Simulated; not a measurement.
```sh
dft run in.yaml --threads 2 --pin off --events-out ev --progress --plain --max-ram 4352MiB
```

```yaml
crystal:
  periodic: [false, false, false]
  atoms:
    - {symbol: B, position_ang: [-1.517468, 0.269040, -1.423775]}
    - {symbol: B, position_ang: [-0.457026, 0.161027, -0.197827]}
    - {symbol: N, position_ang: [0.372471, 0.076679, 0.762748]}
    - {symbol: H, position_ang: [-2.677774, -0.060804, -1.322904]}
    - {symbol: H, position_ang: [-1.219232, 0.686676, -2.520144]}
    - {symbol: H, position_ang: [2.240097, -0.088768, 3.123962]}
    - {symbol: H, position_ang: [1.767977, -0.048154, 2.524923]}
basis:
  gaussian: {orbitals: "def2-TZVPPD.json"}
total_charge: -1
correlation: {method: ccsd_t}
```

Describe the molecule in this file.

It has 7 atoms: 2 boron, 4 hydrogen and 1 nitrogen (B2H4N(-)). Judged by distances it falls into 2 fragments: B2H2N, H2. All atoms lie on one plane. Coordination: 1 B trigonal planar; 1 B linear.

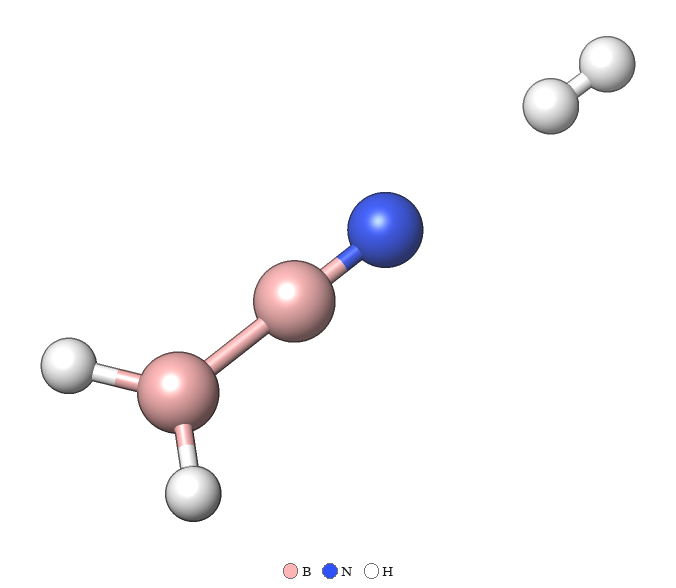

Time and hardware: the CCSD(T)/def2-TZVPPD run behind this (7 atoms in its input) took 41 s of wall time on 2 threads of Arm Neoverse N1. The host was shared with other jobs. The program was a development build.
